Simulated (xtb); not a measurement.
Run report: CH6AlBFN, frequency calculation (part 2 of 2)

The same run, continued: CH6AlBFN, SMILES [CH3][AlH][NH]BF; GFN1-xTB (xtb 6.7.1 later snapshot). The geometry was optimised with GFN1-xTB.

Geometry of the input (Å):
```
C  -1.4685  -0.6306  0.9982
Al 0.4280  -0.1311  1.1228
N  1.2349  0.4362  -0.4329
B  0.6901  0.5755  -1.7144
F  1.5239  1.0211  -2.6924
H  -1.6100  -1.4357  0.2665
H  -2.0711  0.2187  0.6530
H  -1.9046  -0.9726  1.9427
H  1.3936  -0.1301  2.3368
H  2.2153  0.7032  -0.4340
H  -0.4316  0.3456  -2.0464
```

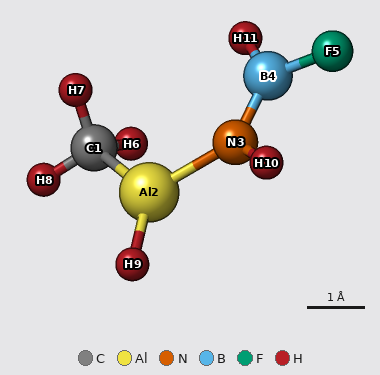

**Figure 1.** The structure (ball-and-stick view, seen at a tilt; atoms are numbered from 1 in the order of the input). Sticks mark near contacts.

## What the program printed, continued
```
 ---------------------------------------------------------------------------
     #   Z sym  total        # sym  WBO       # sym  WBO       # sym  WBO
 ---------------------------------------------------------------------------
     1   6      3.943 --     2      0.966     8      0.943     6      0.933
                             7      0.933     9      0.100
     2  13      3.090 --     1      0.966     3      0.927     9      0.834
                             4      0.110
     3   7      3.311 --     4      1.319     2      0.927    10      0.901
     4   5      3.306 --     3      1.319     5      0.954    11      0.903
                             2      0.110
     5   9      1.071 --     4      0.954
     6   1      0.997 --     1      0.933
     7   1      0.997 --     1      0.933
     8   1      0.997 --     1      0.943
     9   1      0.988 --     2      0.834     1      0.100
    10   1      0.956 --     3      0.901
    11   1      0.992 --     4      0.903
 ---------------------------------------------------------------------------

Topologies differ in total number of bonds
Writing topology from bond orders to xtbtopo.mol

 dipole moment from electron density (au)
     X       Y       Z
  -0.3521  -0.3468   1.1101  total (Debye):    3.089
Molecule has the following symmetry elements: (sigma)
It seems to be the Cs point group

           -------------------------------------------------
          |               Frequency Printout                |
           -------------------------------------------------
 projected vibrational frequencies (cm⁻¹)
eigval :       -0.00    -0.00    -0.00    -0.00     0.00     0.00
eigval :       50.17    82.01    91.08    93.62   203.36   326.16
eigval :      347.57   559.57   574.33   590.78   651.16   660.72
eigval :      674.65   805.20  1017.17  1042.78  1163.15  1228.62
eigval :     1330.54  1429.61  1434.65  1676.46  2490.31  2936.74
eigval :     2966.79  2984.58  3387.60
 reduced masses (amu)
    1:      6.02    2:      6.25    3:      9.04    4:      5.83    5:      3.23    6:      6.54
    7:      1.02    8:      2.44    9:      3.85   10:      3.63   11:      3.77   12:      1.16
   13:      9.98   14:      1.19   15:      4.27   16:      1.28   17:      1.69   18:      1.61
   19:      1.98   20:      1.18   21:      1.21   22:      3.53   23:      1.57   24:      1.22
   25:      5.73   26:      1.06   27:      1.06   28:      1.04   29:      1.09   30:      1.04
   31:      1.10   32:      1.09   33:      1.07
 IR intensities (km·mol⁻¹)
    1:      0.00    2:      1.05    3:      0.57    4:      0.20    5:      0.09    6:      0.79
    7:      0.05    8:      1.06    9:      1.90   10:      1.11   11:      9.73   12:     78.56
   13:     51.23   14:     52.59   15:     22.28   16:    233.73   17:     99.71   18:    255.11
   19:    517.45   20:      0.21   21:      6.66   22:     74.64   23:     56.65   24:      8.28
   25:    765.20   26:      5.06   27:      2.91   28:    691.40   29:    170.42   30:     15.99
   31:     22.64   32:     26.96   33:      0.08
 Raman intensities (Ä⁴*amu⁻¹)
    1:      0.00    2:      0.00    3:      0.00    4:      0.00    5:      0.00    6:      0.00
    7:      0.00    8:      0.00    9:      0.00   10:      0.00   11:      0.00   12:      0.00
   13:      0.00   14:      0.00   15:      0.00   16:      0.00   17:      0.00   18:      0.00
   19:      0.00   20:      0.00   21:      0.00   22:      0.00   23:      0.00   24:      0.00
   25:      0.00   26:      0.00   27:      0.00   28:      0.00   29:      0.00   30:      0.00
   31:      0.00   32:      0.00   33:      0.00
 output can be read by thermo (or use thermo option).
 writing <g98.out> molden fake output.
 recommended (thermochemical) frequency scaling factor: 1.0
           -------------------------------------------------
          |             Thermodynamic Functions             |
           -------------------------------------------------

cs  symmetry found (for desy threshold:  0.10E+00) used in thermo

          ...................................................
          :                      SETUP                      :
          :.................................................:
          :  # frequencies                          27      :
          :  # imaginary freq.                       0      :
          :  linear?                             false      :
          :  only rotor calc.                    false      :
          :  symmetry                               cs      :
          :  rotational number                       1      :
          :  scaling factor                  1.0000000      :
          :  rotor cutoff                   50.0000000 cm⁻¹ :
          :  imag. cutoff                  -20.0000000 cm⁻¹ :
          :.................................................:

    mode    ω/cm⁻¹     T·S(HO)/kcal·mol⁻¹    T·S(FR)/kcal·mol⁻¹   T·S(vib)
   ------------------------------------------------------------------------
       1     50.17    -1.43433 ( 50.33%)    -1.05513 ( 49.67%)    -1.24600
       2     82.01    -1.14556 ( 87.86%)    -0.90971 ( 12.14%)    -1.11693
       3     91.08    -1.08427 ( 91.68%)    -0.87864 (  8.32%)    -1.06715
       4     93.62    -1.06828 ( 92.48%)    -0.87052 (  7.52%)    -1.05340
       5    203.36    -0.62685 ( 99.64%)    -0.64083 (  0.36%)    -0.62690
   ------------------------------------------------------------------------

   temp. (K)  partition function   enthalpy   heat capacity  entropy
                                   cal/mol     cal/K/mol   cal/K/mol   J/K/mol
 298.15  VIB   393.                 3465.822     20.208     22.662
         ROT  0.177E+06              888.727      2.981     26.997
         INT  0.697E+08             4354.549     23.189     49.659
         TR   0.256E+26             1481.212      4.968     39.366
         TOT                        5835.7615    28.1573    89.0244   372.4780

       T/K    H(0)-H(T)+PV         H(T)/Eh          T*S/Eh         G(T)/Eh
   ------------------------------------------------------------------------
    298.15    0.929988E-02    0.794661E-01    0.422984E-01    0.371677E-01
   ------------------------------------------------------------------------

         :::::::::::::::::::::::::::::::::::::::::::::::::::::
         ::                  THERMODYNAMIC                  ::
         :::::::::::::::::::::::::::::::::::::::::::::::::::::
         :: total free energy         -16.405830783641 Eh   ::
         ::.................................................::
         :: total energy              -16.442998513470 Eh   ::
         :: zero point energy           0.070166206953 Eh   ::
         :: G(RRHO) w/o ZPVE           -0.032998477125 Eh   ::
         :: G(RRHO) contrib.            0.037167729828 Eh   ::
         :::::::::::::::::::::::::::::::::::::::::::::::::::::

           -------------------------------------------------
          | TOTAL ENERGY              -16.442998513470 Eh   |
          | TOTAL ENTHALPY            -16.363532428620 Eh   |
          | TOTAL FREE ENERGY         -16.405830783641 Eh   |
          | GRADIENT NORM               0.000033923685 Eh/α |
          | HOMO-LUMO GAP               5.532896085236 eV   |
           -------------------------------------------------

------------------------------------------------------------------------
------------------------------------------------------------------------
 total:
 *  cpu-time:     0 d,  0 h,  0 min,  0.442 sec
 * ratio c/w:     1.000 speedup
 SCF:
 *  cpu-time:     0 d,  0 h,  0 min,  0.009 sec
 * ratio c/w:     1.000 speedup
 analytical hessian:
 *  cpu-time:     0 d,  0 h,  0 min,  0.427 sec
 * ratio c/w:     1.000 speedup
```

## File vibspectrum
```
$vibrational spectrum
#  mode     symmetry     wave number   IR intensity    selection rules
#                         cm**(-1)      (km*mol⁻¹)        IR
     1                      -0.00         0.00000          -
     2                      -0.00         0.00000          -
     3                      -0.00         0.00000          -
     4                      -0.00         0.00000          -
     5                       0.00         0.00000          -
     6                       0.00         0.00000          -
     7        a             50.17         0.05412         YES
     8        a             82.01         1.06243         YES
     9        a             91.08         1.89966         YES
    10        a             93.62         1.11247         YES
    11        a            203.36         9.72876         YES
    12        a            326.16        78.56420         YES
    13        a            347.57        51.22750         YES
    14        a            559.57        52.59091         YES
    15        a            574.33        22.28051         YES
    16        a            590.78       233.73263         YES
    17        a            651.16        99.71319         YES
    18        a            660.72       255.10662         YES
    19        a            674.65       517.45058         YES
    20        a            805.20         0.20982         YES
    21        a           1017.17         6.65674         YES
    22        a           1042.78        74.63647         YES
    23        a           1163.15        56.65265         YES
    24        a           1228.62         8.28108         YES
    25        a           1330.54       765.20280         YES
    26        a           1429.61         5.05576         YES
    27        a           1434.65         2.90893         YES
    28        a           1676.46       691.40407         YES
    29        a           2490.31       170.41938         YES
    30        a           2936.74        15.99245         YES
    31        a           2966.79        22.63776         YES
    32        a           2984.58        26.95834         YES
    33        a           3387.60         0.07922         YES
$end
```

## Standard error
```
normal termination of xtb
```

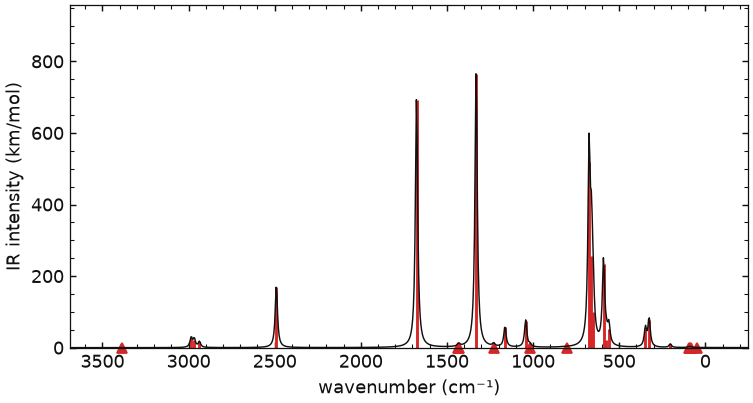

**Figure 2.** Harmonic infrared spectrum, unscaled: sticks (degenerate modes added up, dark ones marked on the axis) with a Lorentzian envelope of 16 cm⁻¹ full width, scaled to the tallest stick. 27 modes from 50 to 3388 cm⁻¹, none imaginary. The strongest line is at 1331 cm⁻¹ (765 km/mol).

## Results in brief

```tsv
quantity	value
outcome	converged
electrons treated	28
total energy	−16.442999 hartree
dispersion energy	−0.003014 hartree
basis functions	38
HOMO	−11.59 eV
LUMO	−6.05 eV
zero-point energy	0.070166 hartree
dipole moment	3.09 D
wavenumbers, lowest and highest	50 and 3388 cm⁻¹
peak memory	0.073 GiB
```

Settings noted for this run: method = gfn1-xtb; task = frequencies; x = {"hess_step": 0.005}; geo = {"prev": "A"}.
